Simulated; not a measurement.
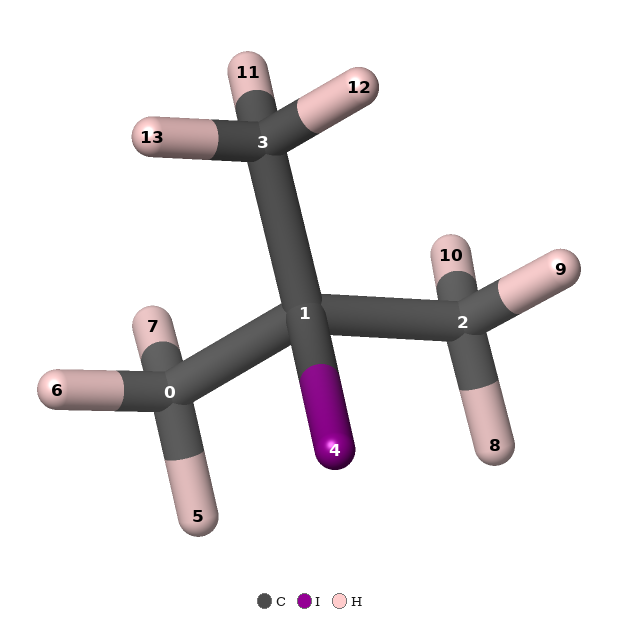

The structure as it stands in the input. Atoms are numbered from 0, in the order of the input.

The calculation was set up as follows.

```yaml
crystal:
  periodic: [false, false, false]
  atoms:
    - {symbol: C, position_ang: [-1.339883, 0.494802, 0.269786]}
    - {symbol: C, position_ang: [0.096835, 0.255624, -0.145440]}
    - {symbol: C, position_ang: [0.999614, 0.054437, 1.053861]}
    - {symbol: C, position_ang: [0.211307, -0.889495, -1.130027]}
    - {symbol: I, position_ang: [0.784096, 2.069192, -1.177381]}
    - {symbol: H, position_ang: [-1.425707, 1.342838, 0.950299]}
    - {symbol: H, position_ang: [-1.982633, 0.675967, -0.592584]}
    - {symbol: H, position_ang: [-1.708348, -0.398225, 0.788776]}
    - {symbol: H, position_ang: [0.944020, 0.896699, 1.744613]}
    - {symbol: H, position_ang: [2.039949, -0.081082, 0.755591]}
    - {symbol: H, position_ang: [0.677289, -0.847336, 1.588213]}
    - {symbol: H, position_ang: [-0.126494, -1.809799, -0.638549]}
    - {symbol: H, position_ang: [1.241403, -1.037273, -1.456662]}
    - {symbol: H, position_ang: [-0.411439, -0.726348, -2.010485]}
basis:
  gaussian: {orbitals: def2-SVP}
hamiltonian: {xc: {name: r2SCAN}}
md: {timestep: 1 fs, n_steps: 30, ensemble: nvt_langevin, temperature: 1500, initial_velocities: maxwell_boltzmann, friction: 0.01, seed: 673}
```

Command:

```sh
dft run in.yaml --threads 2 --pin off --events-out ev --progress --plain --max-ram 22528MiB --backend cpu
```

Output (its end):

```
mean field -12391.41946297 eV, -455.3762660583 hartree, gradient 2.4e-5 eV, S^2 0.000000; 1 other end points of the search recorded, 0 dependent functions left out
the calculation of the forces begins
reference -12391.41947312 eV, -455.3762664313 hartree; 29, 29 occupied and 98, 98 virtual orbitals, 1470 factors
md step    30: t =    30.00 fs  T =   722.8 K  F+E_penalty+E_count = -12391.41946297 eV  E_kin = 1.307942 eV  (30 SCF iters)
Total energy: -12391.41947312 eV, -455.3762664313 hartree
Atom 0 at    -1.303194     0.656042     0.369822 Å, force    -1.468135     1.388902    -0.356636 eV/Å
Atom 1 at     0.111132     0.311425    -0.222516 Å, force    -0.170863    -2.187467     0.878588 eV/Å
Atom 2 at     1.103780     0.036905     1.037923 Å, force    -5.191853    -0.662857    -0.310710 eV/Å
Atom 3 at     0.360491    -0.900739    -1.337428 Å, force    -5.254896     2.413624     1.829279 eV/Å
Atom 4 at     0.791481     1.976478    -1.190730 Å, force     1.046751     2.699887    -1.346525 eV/Å
Atom 5 at    -1.322139     1.687971     0.863209 Å, force     0.783758    -1.124759    -0.287922 eV/Å
Atom 6 at    -2.344128     0.808140    -0.176989 Å, force     2.273828    -1.033879    -0.060793 eV/Å
Atom 7 at    -1.455106    -0.045598     1.174780 Å, force    -0.476186    -0.635827     0.593125 eV/Å
Atom 8 at     0.947043     0.821731     1.795789 Å, force    -0.959174    -0.549637     0.570431 eV/Å
Atom 9 at     1.977879     0.416009     0.737899 Å, force     4.671828     0.087495    -1.619081 eV/Å
Atom 10 at     0.953725    -1.039877     1.348776 Å, force     0.670731     1.128743     0.065101 eV/Å
Atom 11 at    -0.368565    -1.689531    -1.042970 Å, force     0.787431    -0.232041    -0.159317 eV/Å
Atom 12 at     1.355769    -1.113713    -1.284571 Å, force     3.112867    -1.119535     0.049140 eV/Å
Atom 13 at     0.054735    -0.527388    -2.329638 Å, force     0.173914    -0.172651     0.155320 eV/Å
Dipole moment:    -0.121224    -0.311950     0.207246 e Å
```

Self-consistency was reached.

Cost: the calculation behind this (14 atoms in its input) took 2.7 min of wall time on 2 threads of AMD EPYC 7R13. The host was shared, so the time is rough. The program was a development build.
